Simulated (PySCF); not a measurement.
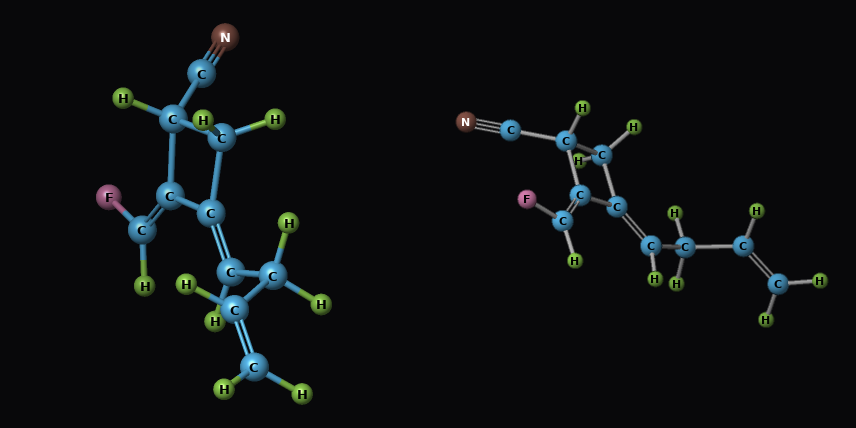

Both panels show the same species.

The computed structure is the end point of a PBE0-D3(BJ)/def2-SVP optimisation. No frequency run is at hand to confirm it as a minimum.

What does the picture show?

It has 22 atoms: 10 carbon, 10 hydrogen, 1 fluorine and 1 nitrogen (C₁₀H₁₀FN). Its SMILES string is `C=CC/C=C1\C[C@@H](C#N)\C1=C/F`. Independent rings (smallest set): 1 of 4 members. Among its groups: nitrile, alkene, C–F bond. This geometry has C1 symmetry. Coordination, clear cases only: 4 C trigonal planar; 1 C tetrahedral; 1 C linear.

Run time: the PBE0-D3(BJ)/def2-SVP geometry optimisation behind this (22 atoms in its input) took 7.6 min on one thread (processor not recorded).
